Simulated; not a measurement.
# The Sb2Se3 quintuple layer monolayer under a gate

How does the Sb2Se3 quintuple layer monolayer take up charge from its gate?

Program: an electronic-structure code. Level of theory: plane-wave DFT, PBE-D3(BJ), built-in PAW. Results are calculated unless marked as measured.

**1. The structure**

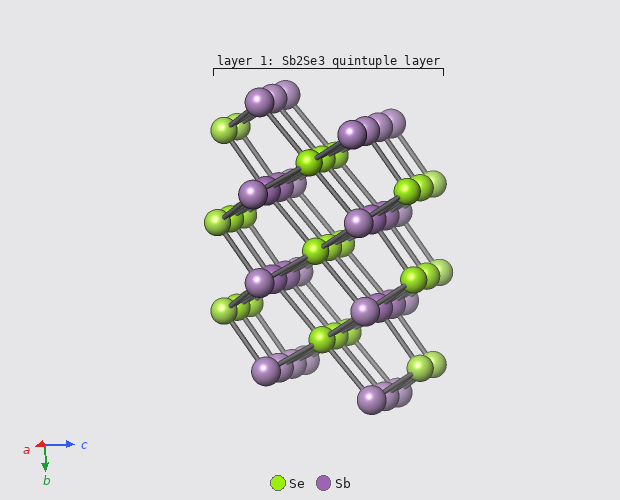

Start, viewed from the side, with the c axis across the page; selenium green, antimony purple. 2×2×1 cells are drawn. Some periodic images of atoms are drawn too.

The cell holds 5 atoms: 3 Se and 2 Sb. Cell: a = 4.070 Å, b = 4.070 Å, c = 45.400 Å, α = 90.0°, β = 90.0°, γ = 120.0°. Vacuum lies along c.

**2. Relaxing the slab**

The starting cell is a guess, so the in-plane lattice and the atoms are relaxed first, with the slab cut off from its images along the normal.

input.yaml reads:

```yaml
crystal:
  lattice:
    - [4.07, 0.0, 0.0]
    - [-2.035, 3.5247233934, 0.0]
    - [0.0, 0.0, 45.4000000022]
  atoms:
    - { symbol: Se, position: [0.3333333333, 0.6666666667, 0.4207048458] }
    - { symbol: Sb, position: [0.6666666667, 0.3333333333, 0.4570484581] }
    - { symbol: Se, position: [0.0, 0.0, 0.5] }
    - { symbol: Sb, position: [0.3333333333, 0.6666666667, 0.5429515419] }
    - { symbol: Se, position: [0.6666666667, 0.3333333333, 0.5792951542] }
  periodic: [true, true, false]
kpoints:
  mp_grid: { grid: [12, 12, 1] }
hamiltonian:
  xc: pbe
  dispersion: d3bj
scf:
  occupations: { method: fermi_dirac, width: 0.05 }
  convergence: { dr2_threshold: 1.0e-09 }
relax:
  f_tol: 0.004
  max_steps: 90
  cell: {}
output:
  write_potential: true
  write_density: true
  volumetric_format: npy
```

Run with:

```
dft run input.yaml --threads 4 --pin off --max-ram 16384MiB --backend cpu --events-out ev --progress --plain --runs-dir out
```

Numbers of over 12 decimals in the logs are rounded to 6 here.

The program printed:

```text
Warning: relax.cell: scf.convergence.dr2_threshold = 1e-9 eV is looser than the 1.69010275792e-10 eV advised for a relaxation that steers and ends on the stress (1e-10 eV for each atom of the cell: 5, times the square of relax.cell.stress_2d_tol = 0.05 N/m over 17.2 Å (the atoms' height at the walk's start and 5 Å past either face), 2.907e-2 GPa, over a crystal's default 0.05). What an SCF threshold leaves in a stress goes as its square root, and in the free energy as the threshold itself, and one threshold admits the most on a small cell: [figures from the program's tests cut] Set scf.convergence.dr2_threshold to 1.69010275792e-10 eV or tighter. [rest of the remark cut]
Engine: dft, aarch64-unknown-linux-gnu
Pseudopotentials: kind: paw
Pseudopotential: Se, paw, valence charge 16, recommended cutoff 420 eV (normal), Se.paw
Pseudopotential: Sb, paw, valence charge 15, recommended cutoff 420 eV (normal), Sb.paw
Functional definition: PBE
  parameter kappa = 0.804
  parameter beta = 0.066725
  exchange = pbe_x(kappa = kappa, mu = beta*pi^2/3)
  correlation = pbe_c(beta = beta)
Crystal: 5 atoms, lattice volume = 651.291 Å³
Basis set: ecut = 420 eV, 12691 PW (Γ), exchange–correlation on 60×60×640 points (8 copies of the dense FFT grid, shifted against one another)
Bands: 47, of which v1, the nominal top of the filled ones, is band 39 counted from 1 (38 counted from 0)
Symmetry: 12 space group operations
Space group: P-3m1 (ITA 164), of the structure as read, at distance tolerance 8.7e-5 Å
k-points: 19 of 144
Non-local potential: Se, projectors of the file, l = 0: 2, l = 1: 2, l = 2: 3, l = 3: 1
Non-local potential: Sb, projectors of the file, l = 0: 2, l = 1: 2, l = 2: 2, l = 3: 2
PAW form: soft (Blöchl's): semilocal exchange-correlation on the pseudo side does not see the compensation charge
PAW one-centre angular grid: Se, 590 points (default); XC on 64 Gauss nodes
PAW one-centre angular grid: Sb, 590 points (default); XC on 64 Gauss nodes
Initial density: superposition of atomic densities (neutral atoms: chi_scale 0, normalization atom), corrected by the library's trained network
Initial wavefunctions: pseudopotential atomic-orbital guess
Functional: x = pbe(κ = 0.804, μ = 0.219515), c = pbe(β = 0.066725)
SCF iter   1: F=—  HF=-29378.967558 eV  |F-HF|=—  |Δ(HF+E_count)|=         —  Δρ=5.57e-4  dr2=3.85e-3  ethr=1.77e-3  ⟨swp⟩=17.6  Hψ=5273  notcnv=0  defer=7
preconditioner: auto → Resta (q_TF=auto, 1.915 Å⁻¹)  ε∞=1.8  [insulator: Δε(μ)=0.743 eV  Ē_g=8.746 eV  σ=0.050 eV  W_gap=1.00  n_scr=92 (ndim 8)  ℏωp=7.7 eV  f_vac=0.764  D(μ)=0.00/eV (n_scr^D=0)  ε∞_Penn≈1.8  vacuum switching on, ρ_ref=5.5e-3 e/Å³]
SCF iter   2: F=—  HF=-29378.965458 eV  |F-HF|=—  |Δ(HF+E_count)|=   2.10e-3  Δρ=4.53e-4  dr2=1.02e-2  ethr=4.93e-6  ⟨swp⟩=4.4  Hψ=2219  notcnv=0  defer=27
SCF iter   3: F=—  HF=-29378.964802 eV  |F-HF|=—  |Δ(HF+E_count)|=   6.56e-4  Δρ=2.79e-4  dr2=1.67e-3  ethr=4.93e-6  ⟨swp⟩=2.0  Hψ=1029  notcnv=0  defer=27
SCF iter   4: F=—  HF=-29378.964933 eV  |F-HF|=—  |Δ(HF+E_count)|=   1.32e-4  Δρ=9.90e-5  dr2=1.00e-4  ethr=2.14e-6  ⟨swp⟩=1.9  Hψ=958  notcnv=0  defer=27
SCF iter   5: F=—  HF=-29378.965024 eV  |F-HF|=—  |Δ(HF+E_count)|=   9.03e-5  Δρ=3.26e-5  dr2=9.50e-6  ethr=1.28e-7  ⟨swp⟩=3.2  Hψ=1380  notcnv=0  defer=27
SCF iter   6: F=—  HF=-29378.965029 eV  |F-HF|=—  |Δ(HF+E_count)|=   5.19e-6  Δρ=1.07e-5  dr2=1.70e-6  ethr=1.22e-8  ⟨swp⟩=3.4  Hψ=1570  notcnv=0  defer=27
SCF iter   7: F=—  HF=-29378.965068 eV  |F-HF|=—  |Δ(HF+E_count)|=   3.92e-5  Δρ=2.77e-6  dr2=1.20e-7  ethr=2.18e-9  ⟨swp⟩=2.6  Hψ=1482  notcnv=0  defer=27
SCF iter   8: F=—  HF=-29378.965068 eV  |F-HF|=—  |Δ(HF+E_count)|=   2.34e-7  Δρ=1.14e-6  dr2=1.06e-8  ethr=1.54e-10  ⟨swp⟩=3.1  Hψ=1569  notcnv=0  defer=27
SCF iter   9: F=-29378.965068 eV  HF=-29378.965068 eV  |F-HF|=3.34e-9  |Δ(HF+E_count)|=   4.33e-8  Δρ=3.86e-7  dr2=8.80e-10  ethr=1.28e-12  ⟨swp⟩=9.7  Hψ=6901  notcnv=0
SCF 1 converged in 9 iterations: F = -29378.965068 eV  dr2 = 8.80e-10
  greatest PAW one-centre occupation: 1.000 electrons in one spin orbital (limit 2), on the Se atom at site 4 (counted from 0), in its partial waves of l = 2
relax step   1: F+E_penalty+E_count = -29378.96506841 eV  Δ(F+E_penalty+E_count) = +0.000e0 eV  max|allowed force component| = 7.887e-1 eV/Å  Δτ_max = 0.0000 Å  P = -3.604 N/m  Ω = 651.291 Å³  fix = [c, alpha, beta]  reactions: c -0.000 N/m  (9 SCF iters, accepted)
Crystal: 5 atoms, lattice volume = 639.693 Å³
Basis set: ecut = 420 eV, 12547 PW (Γ), exchange–correlation on 60×60×640 points (8 copies of the dense FFT grid, shifted against one another)
Initial density: handed on by an earlier stage of this run
Initial wavefunctions: those handed on with the density
iter 1 solved again at ethr=9.35e-5 eV; its pass at ethr=3.10e-3 eV (dr2=7.29e-2 eV) is discarded
SCF iter   1: F=—  HF=-29379.099736 eV  |F-HF|=—  |Δ(HF+E_count)|=         —  Δρ=2.42e-3  dr2=7.48e-2  ethr=9.35e-5  ⟨swp⟩=3.3  Hψ=4725  notcnv=0
preconditioner: auto → Resta (q_TF=auto, 1.921 Å⁻¹)  ε∞=1.7  [insulator: Δε(μ)=0.485 eV  Ē_g=9.123 eV  σ=0.050 eV  W_gap=0.96  n_scr=80 (ndim 8)  ℏωp=7.8 eV  f_vac=0.773  D(μ)=0.02/eV (n_scr^D=0)  ε∞_Penn≈1.7  vacuum switching on, ρ_ref=6.0e-3 e/Å³]
SCF iter   2: F=—  HF=-29379.106108 eV  |F-HF|=—  |Δ(HF+E_count)|=   6.37e-3  Δρ=1.87e-3  dr2=1.46e-1  ethr=9.35e-5  ⟨swp⟩=4.4  Hψ=1521  notcnv=0
SCF iter   3: F=—  HF=-29379.091371 eV  |F-HF|=—  |Δ(HF+E_count)|=   1.47e-2  Δρ=1.11e-3  dr2=1.35e-2  ethr=9.35e-5  ⟨swp⟩=3.8  Hψ=1442  notcnv=0  defer=1
SCF iter   4: F=—  HF=-29379.090198 eV  |F-HF|=—  |Δ(HF+E_count)|=   1.17e-3  Δρ=3.17e-4  dr2=4.87e-4  ethr=1.74e-5  ⟨swp⟩=2.2  Hψ=1243  notcnv=0  defer=3
SCF iter   5: F=—  HF=-29379.090264 eV  |F-HF|=—  |Δ(HF+E_count)|=   6.52e-5  Δρ=8.04e-5  dr2=3.36e-5  ethr=6.24e-7  ⟨swp⟩=2.8  Hψ=1319  notcnv=0  defer=3
SCF iter   6: F=—  HF=-29379.090261 eV  |F-HF|=—  |Δ(HF+E_count)|=   2.68e-6  Δρ=1.35e-5  dr2=1.09e-6  ethr=4.31e-8  ⟨swp⟩=2.9  Hψ=1652  notcnv=0  defer=3
SCF iter   7: F=—  HF=-29379.090301 eV  |F-HF|=—  |Δ(HF+E_count)|=   4.00e-5  Δρ=4.13e-6  dr2=1.33e-7  ethr=1.40e-9  ⟨swp⟩=3.1  Hψ=1669  notcnv=0  defer=3
SCF iter   8: F=—  HF=-29379.090301 eV  |F-HF|=—  |Δ(HF+E_count)|=   1.66e-7  Δρ=1.56e-6  dr2=1.88e-8  ethr=1.71e-10  ⟨swp⟩=2.9  Hψ=1311  notcnv=0  defer=3
SCF iter   9: F=—  HF=-29379.090301 eV  |F-HF|=—  |Δ(HF+E_count)|=   3.49e-8  Δρ=4.00e-7  dr2=1.60e-9  ethr=2.40e-11  ⟨swp⟩=3.9  Hψ=1896  notcnv=0  defer=3
[...]
SCF iter   3: F=—  HF=-29379.119217 eV  |F-HF|=—  |Δ(HF+E_count)|=   1.31e-2  Δρ=3.45e-4  dr2=3.35e-3  ethr=5.25e-5  ⟨swp⟩=3.5  Hψ=1335  notcnv=0
SCF iter   4: F=—  HF=-29379.118685 eV  |F-HF|=—  |Δ(HF+E_count)|=   5.32e-4  Δρ=9.75e-5  dr2=7.52e-5  ethr=4.29e-6  ⟨swp⟩=2.6  Hψ=1242  notcnv=0  defer=1
SCF iter   5: F=—  HF=-29379.118671 eV  |F-HF|=—  |Δ(HF+E_count)|=   1.31e-5  Δρ=3.97e-5  dr2=7.24e-6  ethr=9.64e-8  ⟨swp⟩=3.1  Hψ=1456  notcnv=0  defer=1
SCF iter   6: F=—  HF=-29379.118717 eV  |F-HF|=—  |Δ(HF+E_count)|=   4.57e-5  Δρ=7.13e-6  dr2=3.26e-7  ethr=9.29e-9  ⟨swp⟩=2.8  Hψ=1499  notcnv=0  defer=1
SCF iter   7: F=—  HF=-29379.118717 eV  |F-HF|=—  |Δ(HF+E_count)|=   3.22e-7  Δρ=1.65e-6  dr2=2.49e-8  ethr=4.18e-10  ⟨swp⟩=3.1  Hψ=1856  notcnv=0  defer=1
SCF iter   8: F=—  HF=-29379.118717 eV  |F-HF|=—  |Δ(HF+E_count)|=   2.48e-8  Δρ=6.45e-7  dr2=2.22e-9  ethr=3.20e-11  ⟨swp⟩=3.0  Hψ=1854  notcnv=0  defer=1
SCF iter   9: F=-29379.118717 eV  HF=-29379.118717 eV  |F-HF|=2.18e-10  |Δ(HF+E_count)|=   4.02e-9  Δρ=1.83e-7  dr2=2.04e-10  ethr=1.28e-12  ⟨swp⟩=11.1  Hψ=5725  notcnv=0
SCF 3 converged in 9 iterations: F = -29379.118717 eV  dr2 = 2.04e-10
  greatest PAW one-centre occupation: 1.000 electrons in one spin orbital (limit 2), on the Se atom at site 2 (counted from 0), in its partial waves of l = 2
relax step   3: F+E_penalty+E_count = -29379.11871744 eV  Δ(F+E_penalty+E_count) = -2.842e-2 eV  max|allowed force component| = 9.813e-3 eV/Å  Δτ_max = 0.0310 Å  P = -0.346 N/m  Ω = 636.205 Å³  energy of the carried Pulay correction = +3.947e-4 eV  fix = [c, alpha, beta]  reactions: c -0.000 N/m  (9 SCF iters, accepted)
[...]
relax step   4: F+E_penalty+E_count = -29379.11991666 eV  Δ(F+E_penalty+E_count) = -1.199e-3 eV  max|allowed force component| = 8.952e-3 eV/Å  Δτ_max = 0.0096 Å  P = -0.069 N/m  Ω = 632.346 Å³  energy of the carried Pulay correction = +4.971e-4 eV  fix = [c, alpha, beta]  reactions: c -0.000 N/m  (7 SCF iters, accepted)
[...]
relax step   5: F+E_penalty+E_count = -29379.11999211 eV  Δ(F+E_penalty+E_count) = -7.546e-5 eV  max|allowed force component| = 3.623e-4 eV/Å  Δτ_max = 0.0029 Å  P = -0.001 N/m  Ω = 631.409 Å³  energy of the carried Pulay correction = +5.221e-4 eV  fix = [c, alpha, beta]  reactions: c -0.000 N/m  (7 SCF iters, accepted)
Basis set: ecut = 420 eV, 12439 PW (Γ), exchange–correlation on 54×54×640 points (8 copies of the dense FFT grid, shifted against one another)
Initial wavefunctions: pseudopotential atomic-orbital guess (no wavefunctions were taken with the density)
iter 1 solved again at ethr=6.07e-7 eV; its pass at ethr=3.10e-3 eV (dr2=4.73e-4 eV) is discarded
SCF iter   1: F=—  HF=-29379.119365 eV  |F-HF|=—  |Δ(HF+E_count)|=         —  Δρ=1.11e-5  dr2=1.21e-7  ethr=6.07e-7  ⟨swp⟩=5.1  Hψ=8421  notcnv=0
eigensolver tolerance schedule: the retry pair's looser diagonalisation over-reported the residual by 3903.78 of it (diagonalisation noise at 3.24 of the residual, at the tolerance the schedule requests for it); recorded, not acted on — ethr = c·dr2/N_el stays at c = 1.0e-1
SCF iter   2: F=—  HF=-29379.119422 eV  |F-HF|=—  |Δ(HF+E_count)|=   5.62e-5  Δρ=6.03e-6  dr2=8.10e-8  ethr=1.55e-10  ⟨swp⟩=5.0  Hψ=2816  notcnv=0
SCF iter   3: F=—  HF=-29379.119422 eV  |F-HF|=—  |Δ(HF+E_count)|=   7.07e-8  Δρ=2.67e-6  dr2=5.17e-8  ethr=1.04e-10  ⟨swp⟩=3.6  Hψ=1584  notcnv=0
SCF iter   4: F=—  HF=-29379.119422 eV  |F-HF|=—  |Δ(HF+E_count)|=   2.18e-8  Δρ=1.54e-6  dr2=7.84e-8  ethr=6.63e-11  ⟨swp⟩=2.1  Hψ=1041  notcnv=0
SCF iter   5: F=—  HF=-29379.119422 eV  |F-HF|=—  |Δ(HF+E_count)|=   6.62e-9  Δρ=6.88e-7  dr2=4.27e-9  ethr=6.63e-11  ⟨swp⟩=1.7  Hψ=992  notcnv=0
SCF iter   6: F=-29379.119422 eV  HF=-29379.119422 eV  |F-HF|=4.37e-10  |Δ(HF+E_count)|=   1.04e-9  Δρ=1.36e-7  dr2=8.84e-11  ethr=1.28e-12  ⟨swp⟩=11.9  Hψ=6533  notcnv=0
SCF 6 converged in 6 iterations: F = -29379.119422 eV  dr2 = 8.84e-11
relax step   6: F+E_penalty+E_count = -29379.11942171 eV  Δ(F+E_penalty+E_count) = +5.704e-4 eV  max|allowed force component| = 2.740e-4 eV/Å  Δτ_max = 0.0000 Å  P = +0.002 N/m  Ω = 631.409 Å³  fix = [c, alpha, beta]  reactions: c +0.000 N/m  stress off target by 2.27e-3 N/m on what of the cell is left free  SCF on the basis re-selected at this cell (its energy is not comparable with the rows above)  (6 SCF iters)
basis re-selected at this cell: Δ(F+E_penalty+E_count) = +5.704e-4 eV, ΔP = +0.003 N/m vs the last step (what re-selecting the basis moved, of the pressure what is left beyond the Pulay correction that the steps carried, after the strain that the cell walked since its last selection, with what the two solves' SCF thresholds leave and, on support functions, any second-order correction that the steps lacked; it is no measure of the basis error at this ecutwfc). The dense FFT grid was sized anew with the basis: this SCF ran on 27×27×320 points, the steps before it on 30×30×320, so part of this shift can come from that change (see relax.cell in the input reference). [rest of the remark cut]
SCF converged after 6 iterations
Free energy (F): -29379.119422 eV
Harris-Foulkes:  -29379.119422 eV  (|F-HF|=4.37e-10)
Internal energy: -29379.119309 eV  (E = F + TS)
E sigma→0 (E₀):  -29379.119365 eV
Entropy (-TS):   -0.000113 eV (-0.023 meV/atom)
Fermi energy:    -5.033983 eV
--- Per-component energies (eV) ---
  E_band       = -2582.307993
  E_kinetic    = 766.685690
  E_local      = -343928.597487  (includes V_loc(G=0)·N_el)
  E_nonlocal   = -1064.597833
  E_hartree    = 171228.096907
  E_xc         = -589.271096
  E_vxc        = -486.324096  (∫ρ·V_xc dr)
  E_paw        = -14881.002531  (= ΣΔE_a)
  E_vpaw       = -325.664733  (= ΣTr[D̂ρ^β])
  E_aug_tail   = -0.001777  (compensation charges beyond the density's cutoff)
  E_ewald      = 159091.212563
  E_disp       = -1.643745  (pairwise vdW)
  E_smearing   = -0.000113  (= −TS)
  E_closure    = -0.000000  (closes the sum)
  Σ components = -29379.119422   (vs F -29379.119422, Δ=0.00e0)
--- Forces (eV/Å), atoms counted from 1 ---
  atom   1  Se    -0.00000000     0.00000000     0.00027396
  atom   2  Sb     0.00000000    -0.00000000    -0.00010263
  atom   3  Se     0.00000000    -0.00000000     0.00000000
  atom   4  Sb    -0.00000000     0.00000000     0.00010263
  atom   5  Se     0.00000000    -0.00000000    -0.00027396
  max |Σ_I F_I| component: 2.31e-18 eV/Å
--- 2D stress c σ (N/m, compression-positive) ---
        0.002271       0.000000       0.000000
        0.000000       0.002271       0.000000
        0.000000       0.000000       0.000000
  P = ½ c Tr σ = 0.0023 N/m
--- Band table (eV; the first three rows and the last of 19) ---
  k-point 0: bands = [... 35 lower, -6.5916, -6.5916, -6.4744, -5.7062, -4.8092, -3.8400, -3.8400, -2.9468, ... 4 higher]
  k-point 1: bands = [... 35 lower, -7.0391, -6.5301, -6.0334, -5.4384, -4.4173, -3.9625, -3.7210, -2.9530, ... 4 higher]
  k-point 2: bands = [... 35 lower, -7.2995, -6.5080, -5.9363, -5.5450, -4.1030, -3.4663, -3.3535, -2.8610, ... 4 higher]
  k-point 18: bands = [... 35 lower, -8.3296, -7.4047, -6.0370, -6.0370, -3.6416, -2.7085, -2.7085, -1.4552, ... 4 higher]
  the weakly bound empty levels are not read free of the cell's end (no_gap_told)
--- Relaxed structure (5 steps of the walk, 5 accepted, 1 SCFs on fresh bases) ---
  F+E_penalty+E_count = -29379.11942171 eV   max|allowed force component| = 2.740e-4 eV/Å   (the final SCF, on the basis selected at the relaxed cell)
  cell:  # Å, volume = 631.4086 Å³
    - [4.007394, 0, 0]
    - [-2.003697, 3.470505, 0]
    - [0, 0, 45.4000000022]
  atoms:
    - { symbol: Se, position: [0.333333, 0.666667, 0.424097] }
    - { symbol: Sb, position: [0.666667, 0.333333, 0.458563] }
    - { symbol: Se, position: [0, 0, 0.500000] }
    - { symbol: Sb, position: [0.333333, 0.666667, 0.541437] }
    - { symbol: Se, position: [0.666667, 0.333333, 0.575903] }
```

Elapsed: 86 s, on 4 threads of Arm Neoverse N1, shared host; peak memory 1.4 GiB; 5.6 min of CPU time.

Step by step:

```csv
step,energy less that of the first step (eV),largest force component (eV/Å),volume (Å³)
1,0.0000,0.7887,651.29
2,-0.1252,0.5254,639.69
3,-0.1536,0.0098,636.20
4,-0.1548,0.0090,632.35
5,-0.1549,0.0004,631.41
6*,-0.1544,0.0003,631.41
```

Relaxation steps marked * repeat the geometry before them on a plane-wave basis chosen anew for their cell, so energy and pressure can jump there.

The run keeps the 12 symmetry operations that it works with, so distortions that break them were not tested.

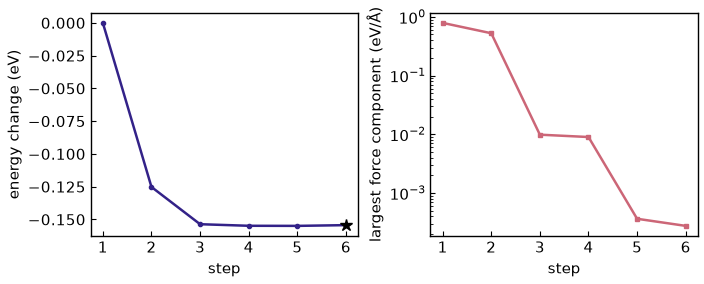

Energy and largest force along the relaxation. Stars mark steps on a basis chosen anew.

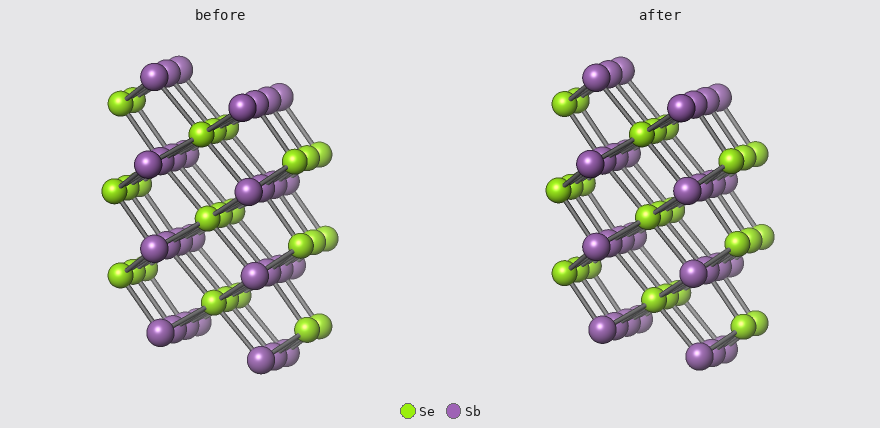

The structure before and after the relaxation, drawn at the same scale.

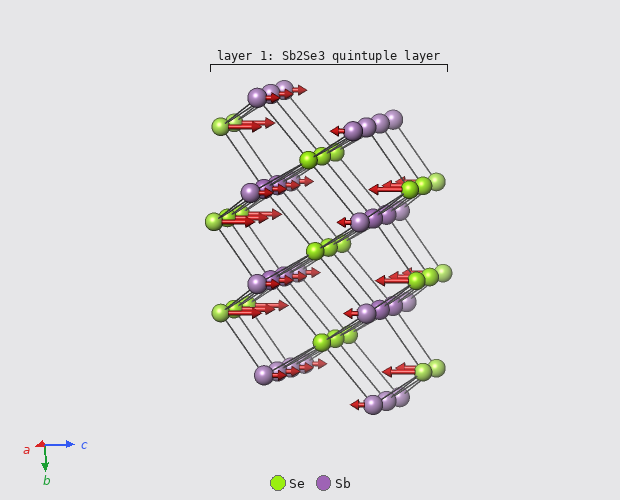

Displacements in the relaxation, exaggerated, measured against the changing cell; the longest in the cell stands for 0.15 Å. 2×2×1 cells are drawn. Some periodic images of atoms are drawn too.

```csv
cell as run,before,after,change
a (Å),4.070,4.007,-1.5 %
b (Å),4.070,4.007,-1.5 %
```

The atoms that moved most (Å, along periodic axes as changes of fractional coordinates times the final cell, across vacuum about the mean position):

```csv
atom,dx,dy,dz,length
Se1,0.000,0.000,0.154,0.154
Se5,0.000,0.000,-0.154,0.154
Sb2,0.000,0.000,0.069,0.069
Sb4,0.000,0.000,-0.069,0.069
```

The relaxed structure:

```xyz
5
Lattice="4.0074 0.0000 0.0000 -2.0037 3.4705 0.0000 0.0000 0.0000 45.4000" Properties=species:S:1:pos:R:3
Se    0.0000    2.3137   19.2540
Sb    2.0037    1.1568   20.8187
Se    0.0000    0.0000   22.7000
Sb    0.0000    2.3137   24.5813
Se    2.0037    1.1568   26.1460
```

Numbers from this step:

```yaml
energy_at_zero_smearing: -29379.1194 eV
```

The lattice constant a goes from 4.070 to 4.007 Å.

[end of part 1 of 3]

[Logs are printed without paths, hosts, clocks, repeated set-up lines and the standing remarks that a program may print on its own settings, such as how far it seeks lower states.]

[Hosts, paths, dates, database ids (printed as entryN), source tags and the programs' standing remarks are cut or masked in the printed files.]

[Maps of the electrostatic potential energy from the program leave out the sawtooth potential of an applied field or a dipole correction, so their vacuum need not be flat; planar profiles and work functions include it.]
